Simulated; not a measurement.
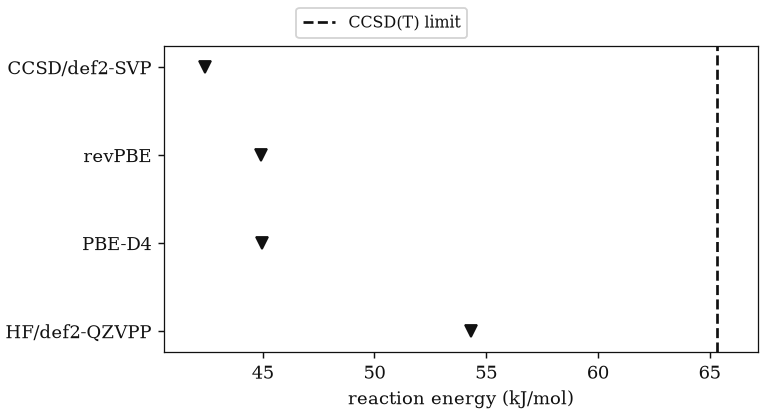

Electronic reaction energy of CH₅ClGeS (S[CH2][GeH2][Cl]) + AlH₃O ([OH][AlH2]) → CH₅AlOS ([AlH2][O]CS) + GeH₃Cl ([Cl][GeH3]) (SMILES in brackets) at several levels (functionals in def2-TZVPP unless a basis is named), isolated molecules at PBE0-D4 triple-zeta geometries, minima by their frequencies, no zero-point or thermal terms. The line is frozen-core CCSD(T) at the basis limit (MP2 extrapolated from triple and quadruple zeta, plus CCSD(T) less MP2 in a smaller set). No dispersion term is added to revPBE. The distance of CCSD/def2-SVP to the limit includes basis error. The limit lies 4.9 kJ/mol from CCSD(T)/def2-TZVPP, so the line itself is uncertain by a part of that.

Question: What range do the values span, the line included?

Answer: From 42.4 kJ/mol (CCSD/def2-SVP) to 65.3 kJ/mol (CCSD(T) limit).

Question: What do zero-point energy and temperature add?

Answer: Zero-point change −1.6 kJ/mol; at 298.15 K and 1 bar the CCSD(T) limit plus thermal terms gives an enthalpy of reaction of 61.5 and a free energy of 67.5 kJ/mol (harmonic PBE0-D4 modes, ideal gas).

Caveats: no scalar relativity up to krypton; outer-core shells are correlated without core-valence functions, which makes the correlated values less sure; one conformer of each flexible molecule.
